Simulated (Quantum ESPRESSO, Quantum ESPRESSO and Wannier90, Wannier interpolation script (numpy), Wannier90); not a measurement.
# Spin Hall response of honeycomb GaAs sheet capped with I on both sides

Aim: the intrinsic spin Hall conductivity of honeycomb GaAs sheet capped with I on both sides and its change with filling.

Method: PBE, plane waves, spinors with spin–orbit coupling; Wannier interpolation, in Quantum ESPRESSO and Wannier90.

### Step 1. Starting point

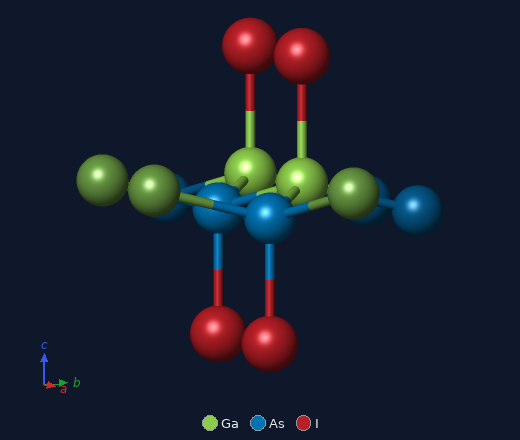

The starting structure, seen from the side, with the c axis up (gallium green, arsenic blue, iodine red). 2×1×1 cells are drawn. Some periodic images of atoms are drawn too.

The cell holds 4 atoms: 1 Ga, 1 As and 2 I. Cell: a = 4.245 Å, b = 4.245 Å, c = 18.790 Å, α = 90.0°, β = 90.0°, γ = 120.0°. own sheet built from covalent radii, 13 A of vacuum; start for a relaxation. Vacuum lies along c.

 

### Step 2. Coarse relaxation

The built sheet is only a guess, so atoms and in-plane cell are relaxed first, cheaply: no spin–orbit coupling and a coarse mesh. The height of the cell is held.

Input file relax.in:

```
&control
  calculation = 'vc-relax', prefix = 'w', outdir = './tmp', pseudo_dir = './pseudo', forc_conv_thr = 2e-03, etot_conv_thr = 1e-5, nstep = 45
/
&system
  ibrav = 0, nat = 4, ntyp = 3
  ecutwfc = 76
  occupations = 'smearing', smearing = 'fd', degauss = 0.003675
/
&electrons
  conv_thr = 1e-09, mixing_beta = 0.4, electron_maxstep = 100
/
&ions
/
&cell
  cell_dofree = '2Dxy', press_conv_thr = 2.0
/
CELL_PARAMETERS angstrom
 4.2449490000 0.0000000000 0.0000000000
 -2.1224740000 3.6762340000 0.0000000000
 0.0000000000 0.0000000000 18.7900000000
ATOMIC_SPECIES
 Ga 1.0 Ga.upf
 As 1.0 As.upf
 I 1.0 I.upf
ATOMIC_POSITIONS crystal
 Ga 0.3333333300 0.6666666700 0.5155667900
 As 0.6666666700 0.3333333300 0.4836349100
 I 0.3333333300 0.6666666700 0.6544704600
 I 0.6666666700 0.3333333300 0.3463278300
K_POINTS automatic
 5 5 1 0 0 0
```

Command:

```
$ OMP_NUM_THREADS=1 mpirun -n 4 pw.x -nk 4 -in relax.in > relax.out
```

The program printed:

```text
[excerpt: banner, timings and solver notes left out]
Program PWSCF v.7.5 starts
     bravais-lattice index     =            0
     lattice parameter (alat)  =       8.0218  a.u.
     unit-cell volume          =    1978.7868 (a.u.)^3
     number of atoms/cell      =            4
     number of atomic types    =            3
     number of electrons       =        42.00
     number of Kohn-Sham states=           25
[...]
Called by electrons:
     Called by c_bands:
     Called by *egterg:
     Called by h_psi:
                                        0.00s GPU  (     900 calls)
     General routines
     Parallel routines
=------------------------------------------------------------------------------=
   JOB DONE.
=------------------------------------------------------------------------------=
=------------------------------------------------------------------------------=
   JOB DONE.
=------------------------------------------------------------------------------=
[key lines of the parts left out:]
!    total energy              =    -416.89593160 Ry
the Fermi energy is    -0.6119 ev
convergence has been achieved in  14 iterations
```

Wall time 4.2 min (4 MPI ranks of Arm Neoverse V1, shared host).

Over 10 geometries the lattice constant goes from 4.245 to 4.268 Å and the thickness between the outer atoms from 5.79 to 5.82 Å; the total force ends at 0.0022 eV/Å.

### Step 3. Relaxation

A finer mesh and a tighter force limit carry the relaxation on; a new start also renews the basis for the changed cell.

Input file relax.in:

```
&control
  calculation = 'vc-relax', prefix = 'w', outdir = './tmp', pseudo_dir = './pseudo', forc_conv_thr = 4e-04, etot_conv_thr = 1e-5, nstep = 45
/
&system
  ibrav = 0, nat = 4, ntyp = 3
  ecutwfc = 76
  occupations = 'smearing', smearing = 'fd', degauss = 0.003675
/
&electrons
  conv_thr = 1e-09, mixing_beta = 0.4, electron_maxstep = 100
/
&ions
/
&cell
  cell_dofree = '2Dxy', press_conv_thr = 0.5
/
CELL_PARAMETERS angstrom
 4.2675106029 0.0000000000 0.0000000000
 -2.1337553014 3.6957725930 0.0000000000
 0.0000000000 0.0000000000 18.7900000000
ATOMIC_SPECIES
 Ga 1.0 Ga.upf
 As 1.0 As.upf
 I 1.0 I.upf
ATOMIC_POSITIONS crystal
 Ga 0.3333333333 0.6666666667 0.5191339480
 As 0.6666666667 0.3333333333 0.4817268065
 I 0.3333333333 0.6666666667 0.6543458375
 I 0.6666666667 0.3333333333 0.3447933981
K_POINTS automatic
 6 6 1 0 0 0
```

The program printed:

```text
[excerpt: banner, timings and solver notes left out]
[banner, memory and clock lines left out]
     bravais-lattice index     =            0
     lattice parameter (alat)  =       8.0644  a.u.
     unit-cell volume          =    1999.8767 (a.u.)^3
     number of atoms/cell      =            4
     number of atomic types    =            3
     number of electrons       =        42.00
     number of Kohn-Sham states=           25
[...]
total   stress  (Ry/bohr**3)                   (kbar)     P=       -0.60
  -0.00000082   0.00000000   0.00000000           -0.12        0.00        0.00
   0.00000000  -0.00000082   0.00000000            0.00       -0.12        0.00
   0.00000000  -0.00000000  -0.00001061            0.00       -0.00       -1.56
     XML data file, charge density, pseudopotentials, collected wavefunctions
                                        0.00s GPU  (     641 calls)
                                        0.00s GPU  (     641 calls)
[key lines of the parts left out:]
!    total energy              =    -416.89677657 Ry
the Fermi energy is    -0.5895 ev
convergence has been achieved in  13 iterations
```

The job ended after 3.3 min (4 MPI ranks).

Over 8 geometries the lattice constant goes from 4.268 to 4.266 Å and the thickness between the outer atoms from 5.82 to 5.82 Å; the total force ends at 0.0042 eV/Å.

### Step 4. Self-consistent run

A spin Hall current needs spin–orbit coupling here, so the states are spinors from the start. The run fixes the density and the energy scale for the windows of the Wannier step.

Input file scf.in:

```
&control
  calculation = 'scf', prefix = 'w', outdir = './tmp', pseudo_dir = './pseudo'
/
&system
  ibrav = 0, nat = 4, ntyp = 3
  ecutwfc = 85
  occupations = 'smearing', smearing = 'fd', degauss = 0.003675
  nbnd = 55
  noncolin = .true., lspinorb = .true.
/
&electrons
  conv_thr = 1e-09, mixing_beta = 0.1, mixing_mode = 'plain', electron_maxstep = 100
/
CELL_PARAMETERS angstrom
 4.26579674 0.00000000 0.00000000
 -2.13289837 3.69428834 0.00000000
 0.00000000 0.00000000 18.79000000
ATOMIC_SPECIES
 Ga 1.0 Ga.upf
 As 1.0 As.upf
 I 1.0 I.upf
ATOMIC_POSITIONS crystal
 Ga 0.33333333 0.66666667 0.51947070
 As 0.66666667 0.33333333 0.48147782
 I 0.33333333 0.66666667 0.65446981
 I 0.66666667 0.33333333 0.34458166
K_POINTS automatic
 6 6 1 0 0 0
```

Command:

```
$ OMP_NUM_THREADS=1 mpirun -n 4 pw.x -nk 4 -in scf.in > scf.out
```

The program printed:

```text
[excerpt: banner, timings and solver notes left out]
[banner, memory and clock lines left out]
     bravais-lattice index     =            0
     lattice parameter (alat)  =       8.0612  a.u.
     unit-cell volume          =    1998.2707 (a.u.)^3
     number of atoms/cell      =            4
     number of atomic types    =            3
     number of electrons       =        42.00
     number of Kohn-Sham states=           55
     kinetic-energy cutoff     =      85.0000  Ry
     charge density cutoff     =     340.0000  Ry
     scf convergence threshold =      1.0E-09
     mixing beta               =       0.1000
     number of iterations used =            8  plain     mixing
     Exchange-correlation= PBE
                           (   1   4   3   4   0   0   0)
     Non magnetic calculation with spin-orbit
     celldm(1)=   8.061188  celldm(2)=   0.000000  celldm(3)=   0.000000
     celldm(4)=   0.000000  celldm(5)=   0.000000  celldm(6)=   0.000000
     crystal axes: (cart. coord. in units of alat)
               a(1) = (   1.000000   0.000000   0.000000 )
               a(2) = (  -0.500000   0.866025   0.000000 )
               a(3) = (   0.000000   0.000000   4.404804 )
     reciprocal axes: (cart. coord. in units 2 pi/alat)
               b(1) = (  1.000000  0.577350 -0.000000 )
               b(2) = (  0.000000  1.154701  0.000000 )
               b(3) = (  0.000000 -0.000000  0.227025 )
     PseudoPot. # 1 for Ga read from file:
     ./pseudo/Ga.upf
     Pseudo is Norm-conserving + core correction, Zval = 13.0
     Generated using ONCVPSP code by D. R. Hamann
     PseudoPot. # 2 for As read from file:
     ./pseudo/As.upf
     Pseudo is Norm-conserving + core correction, Zval = 15.0
     Generated using ONCVPSP code by D. R. Hamann
     PseudoPot. # 3 for I  read from file:
     ./pseudo/I.upf
     Pseudo is Norm-conserving + core correction, Zval =  7.0
     Generated using ONCVPSP code by D. R. Hamann
     atomic species   valence    mass     pseudopotential
     Ga               13.00     1.00000     Ga( 1.00)
     As               15.00     1.00000     As( 1.00)
     I                 7.00     1.00000     I ( 1.00)
      6 Sym. Ops. (no inversion) found
   Cartesian axes
     site n.     atom                  positions (alat units)
         1        Ga     tau(   1) = (  -0.0000000   0.5773503   2.2881668  )
[... cut ...]
    -0.9318  -0.9237   0.6662   0.6900   1.2896   1.2970   3.1987   3.2213
     4.9242   4.9592   5.1097   5.1285   5.1828   5.1862   5.4260
          k = 0.0000-0.5774 0.0000 ( 26468 PWs)   bands (ev):
   -37.0487 -37.0487 -36.9341 -36.9341 -36.3291 -36.3291 -36.2729 -36.2729
   -36.1777 -36.1777 -15.8173 -15.8173 -15.7972 -15.7972 -15.3822 -15.3822
   -15.3421 -15.3421 -15.3165 -15.3165 -13.3916 -13.3916 -12.3457 -12.3457
   -10.8169 -10.8169  -7.0200  -7.0200  -4.5953  -4.5953  -3.8085  -3.8085
    -3.2761  -3.2761  -2.9225  -2.9225  -2.6420  -2.6420  -1.6392  -1.6392
    -1.0455  -1.0455   0.5579   0.5579   1.3559   1.3559   2.9856   2.9856
     4.9193   4.9194   5.5313   5.5313   5.7134   5.7250   5.7395
          k = 0.1667 0.2887 0.0000 ( 26384 PWs)   bands (ev):
   -37.0488 -37.0487 -36.9342 -36.9342 -36.3292 -36.3291 -36.2729 -36.2729
   -36.1778 -36.1778 -15.8246 -15.8091 -15.8016 -15.7904 -15.3944 -15.3658
   -15.3459 -15.3364 -15.3188 -15.3155 -13.5615 -13.5598 -12.4943 -12.4940
   -11.1080 -11.1075  -6.2503  -6.2348  -4.4609  -4.3969  -3.6396  -3.5001
    -3.2653  -3.0986  -2.4175  -2.3563  -2.2295  -2.1156  -1.5353  -1.4658
    -1.0934  -1.0381   0.9700   1.0574   1.6678   1.7874   3.0432   3.0923
     3.8652   3.8741   4.8176   4.8471   5.0046   5.0431   5.4567
          k = 0.1667 0.4811 0.0000 ( 26453 PWs)   bands (ev):
   -37.0487 -37.0487 -36.9341 -36.9341 -36.3291 -36.3291 -36.2729 -36.2729
   -36.1777 -36.1777 -15.8240 -15.8121 -15.8050 -15.7864 -15.3983 -15.3672
   -15.3452 -15.3376 -15.3198 -15.3152 -13.3942 -13.3924 -12.3476 -12.3473
   -10.8215 -10.8212  -6.9085  -6.8801  -4.5541  -4.5240  -4.0754  -3.9277
    -3.6284  -3.3913  -2.8176  -2.7685  -2.5875  -2.4779  -1.9008  -1.8772
    -1.4542  -1.4058   1.1095   1.1717   1.9187   2.0090   3.2384   3.2660
     4.5228   4.5317   5.1674   5.1874   5.7382   5.7841   6.1619
          k = 0.3333 0.5774 0.0000 ( 26466 PWs)   bands (ev):
   -37.0487 -37.0487 -36.9341 -36.9341 -36.3291 -36.3291 -36.2729 -36.2729
   -36.1777 -36.1776 -15.8259 -15.8143 -15.8058 -15.7807 -15.4052 -15.3635
   -15.3458 -15.3361 -15.3208 -15.3151 -13.3386 -13.3364 -12.2976 -12.2973
   -10.7064 -10.7063  -7.0625  -7.0168  -4.5924  -4.4560  -4.4440  -4.3812
    -3.6497  -3.4437  -2.8641  -2.7191  -2.6873  -2.3763  -2.2168  -2.0952
    -1.9634  -1.8917   1.2371   1.2852   2.6524   2.7541   4.0350   4.0429
     4.3433   4.4350   4.9982   5.0946   6.0073   6.0531   6.5528
     the Fermi energy is    -0.4170 ev
!    total energy              =    -416.86158834 Ry
     estimated scf accuracy    <          6.1E-10 Ry
     smearing contrib. (-TS)   =      -0.00013137 Ry
     internal energy E=F+TS    =    -416.86145697 Ry
     The total energy is F=E-TS. E is the sum of the following terms:
     one-electron contribution =   -1318.37524114 Ry
     hartree contribution      =     671.29976428 Ry
     xc contribution           =    -105.16354605 Ry
     ewald contribution        =     335.37756595 Ry
     convergence has been achieved in  16 iterations
     XML data file, charge density, pseudopotentials, collected wavefunctions
                                        0.00s GPU  (     171 calls)
                                        0.00s GPU  (     171 calls)
```

The job ended after 3.7 min (4 MPI ranks; 15 min of CPU time).

Numbers from this step:

- Fermi energy: -0.417 eV

The run, held to time reversal, converged; its Fermi energy lies at -0.42 eV on this program's zero.

### Step 5. States along a path

A path that lies mostly off the mesh serves as the test of the interpolation.

Input file bands.in:

```
&control
  calculation = 'bands', prefix = 'w', outdir = './tmp', pseudo_dir = './pseudo', verbosity = 'low'
/
&system
  ibrav = 0, nat = 4, ntyp = 3
  ecutwfc = 85
  occupations = 'smearing', smearing = 'fd', degauss = 0.003675
  nbnd = 55
  noncolin = .true., lspinorb = .true.
/
&electrons
  conv_thr = 1e-09, mixing_beta = 0.1, mixing_mode = 'plain', electron_maxstep = 100, diago_full_acc = .true.
/
CELL_PARAMETERS angstrom
 4.26579674 0.00000000 0.00000000
 -2.13289837 3.69428834 0.00000000
 0.00000000 0.00000000 18.79000000
ATOMIC_SPECIES
 Ga 1.0 Ga.upf
 As 1.0 As.upf
 I 1.0 I.upf
ATOMIC_POSITIONS crystal
 Ga 0.33333333 0.66666667 0.51947070
 As 0.66666667 0.33333333 0.48147782
 I 0.33333333 0.66666667 0.65446981
 I 0.66666667 0.33333333 0.34458166
K_POINTS crystal_b
4
 0.00000000 0.00000000 0.00000000 10
 0.50000000 -0.00000000 0.00000000 10
 0.33333333 0.33333333 0.00000000 10
 0.00000000 0.00000000 0.00000000 10
```

Command:

```
$ OMP_NUM_THREADS=1 mpirun -n 4 pw.x -nk 4 -in bands.in > bands.out
```

The program printed:

```text
[excerpt: banner, timings and solver notes left out]
[banner, memory and clock lines left out]
     bravais-lattice index     =            0
     lattice parameter (alat)  =       8.0612  a.u.
     unit-cell volume          =    1998.2707 (a.u.)^3
     number of atoms/cell      =            4
     number of atomic types    =            3
     number of electrons       =        42.00
     number of Kohn-Sham states=           55
     kinetic-energy cutoff     =      85.0000  Ry
     charge density cutoff     =     340.0000  Ry
     Exchange-correlation= PBE
[...]
-37.0489 -37.0489 -36.9344 -36.9344 -36.3294 -36.3294 -36.2730 -36.2730
   -36.1781 -36.1781 -15.8168 -15.8168 -15.7945 -15.7945 -15.3778 -15.3778
   -15.3398 -15.3398 -15.3126 -15.3126 -13.8246 -13.8246 -12.7153 -12.7153
   -11.4531 -11.4531  -5.7954  -5.7954  -3.5537  -3.5537  -2.5641  -2.5641
    -2.2133  -2.2133  -1.6020  -1.6020  -0.9258  -0.9258  -0.8287  -0.8287
    -0.7265  -0.7265  -0.2879  -0.2879   0.8395   0.8395   3.1906   3.1906
     3.3337   3.3337   3.7202   3.7202   4.0467   4.0467   4.7265
     XML data file, pseudopotentials, collected wavefunctions
                                        0.00s GPU  (     771 calls)
                                        0.00s GPU  (     771 calls)
```

It took 10 min on 4 MPI ranks; 41 min of CPU time.

### Step 6. States on the Wannier mesh

This interface needs every point of a uniform mesh, without symmetry, and many empty states for the outer window.

Input file nscf.in:

```
&control
  calculation = 'nscf', prefix = 'w', outdir = './tmp', pseudo_dir = './pseudo', verbosity = 'low'
/
&system
  ibrav = 0, nat = 4, ntyp = 3
  ecutwfc = 85
  occupations = 'smearing', smearing = 'fd', degauss = 0.003675
  nbnd = 127
  noncolin = .true., lspinorb = .true.
  nosym = .true., noinv = .true.
/
&electrons
  conv_thr = 1e-09, mixing_beta = 0.1, mixing_mode = 'plain', electron_maxstep = 100, diago_full_acc = .true.
/
CELL_PARAMETERS angstrom
 4.26579674 0.00000000 0.00000000
 -2.13289837 3.69428834 0.00000000
 0.00000000 0.00000000 18.79000000
ATOMIC_SPECIES
 Ga 1.0 Ga.upf
 As 1.0 As.upf
 I 1.0 I.upf
ATOMIC_POSITIONS crystal
 Ga 0.33333333 0.66666667 0.51947070
 As 0.66666667 0.33333333 0.48147782
 I 0.33333333 0.66666667 0.65446981
 I 0.66666667 0.33333333 0.34458166
K_POINTS crystal
16
 0.0000000000 0.0000000000 0.0000000000 0.06250000
 0.0000000000 0.2500000000 0.0000000000 0.06250000
 0.0000000000 0.5000000000 0.0000000000 0.06250000
 ... (the rest of the uniform mesh)
```

Command:

```
$ OMP_NUM_THREADS=1 mpirun -n 4 pw.x -nk 4 -in nscf.in > nscf.out
```

The program printed:

```text
[excerpt: banner, timings and solver notes left out]
[banner, memory and clock lines left out]
     bravais-lattice index     =            0
     lattice parameter (alat)  =       8.0612  a.u.
     unit-cell volume          =    1998.2707 (a.u.)^3
     number of atoms/cell      =            4
     number of atomic types    =            3
     number of electrons       =        42.00
     number of Kohn-Sham states=          127
     kinetic-energy cutoff     =      85.0000  Ry
     charge density cutoff     =     340.0000  Ry
[...]
10.9854  10.9948  11.4838  11.5057  11.6798  11.6975  12.3844  12.3926
    12.6558  12.6761  12.9916  13.0406  13.0852  13.1260  13.5740  13.6054
    13.7029  13.7183  13.8631  13.9267  14.0238  14.0625  14.6054  14.6119
    14.8153  14.8216  14.9169  14.9221  15.2864  15.2907  15.3069  15.3162
    15.7234  15.7533  15.8341  15.8532  16.1074  16.1157  16.7631
     the Fermi energy is    -0.4827 ev
     (compare with:    -0.4170 eV, computed in scf)
     XML data file, pseudopotentials, collected wavefunctions
                                        0.00s GPU  (     411 calls)
                                        0.00s GPU  (     411 calls)
```

Elapsed: 17 min, on 4 MPI ranks.

### Step 7. Overlaps, projections and spin matrices

Overlaps between neighbouring points give spreads and the position operator; the spin matrices serve the spin current.

Input file pw2wan.in:

```
&inputpp
  outdir = './tmp', prefix = 'w', seedname = 'w'
  write_mmn = .true., write_amn = .true., write_spn = .true., spn_formatted = .true.
/
```

Command:

```
$ OMP_NUM_THREADS=1 mpirun -n 4 pw2wannier90.x -in pw2wan.in > pw2wannier90.out
```

The program printed:

```text
[excerpt: banner, timings and solver notes left out]
[banner, memory and clock lines left out]
     Reading nscf_save data
     ./tmp/w.save/
     IMPORTANT: XC functional enforced from input :
     Exchange-correlation= PBE
                           (   1   4   3   4   0   0   0)
     Any further DFT definition will be discarded
     Please, verify this is what you really want
     Reading collected, re-writing distributed wavefunctions
      Spin CASE ( non-collinear )
  Wannier mode is: standalone
  -----------------
  *** Reading nnkp
  -----------------
[...]
-0.000005    0.577353    2.288164  1  1  1    1.000000
[... cut ...]
  *** Compute  A projections
  Number of local k points =       16
  AMN calculated
  ---------------
  *** Compute  M
  ---------------
  Number of local k points =       16
  MMN calculated
  ------------------
  *** Compute  Spin
  ------------------
  Number of local k points =       16
  SPIN calculated
  *** Orbital terms are not computed
  *** SHC terms are not computed
  ----------------
  *** Write bands
  ----------------
  *** Plot info is not printed
  *** Parity info is not printed
  ------------
  *** Stop pp
  ------------
     Internal routines:
     Internal routines:
```

Wall time 87 s (4 MPI ranks).

(Part 1 of 3 ends here.)

[Logs and program files are shortened in this print: banners, set-up blocks, solver, clock and traceback lines can be left out without a mark of their own.]

[Logs are printed without paths, hosts, clocks, repeated set-up lines and the standing remarks that a program may print on its own settings, such as how far it seeks lower states.]

[Hosts, paths, dates, database ids (printed as entryN), source tags and the programs' standing remarks are cut or masked in the printed files.]

[Where a cell is said to come from a database of computed structures, the database is the Materials Project.]

[Lattice constants of own cells that a recipe calls measured were typed without a cited source.]
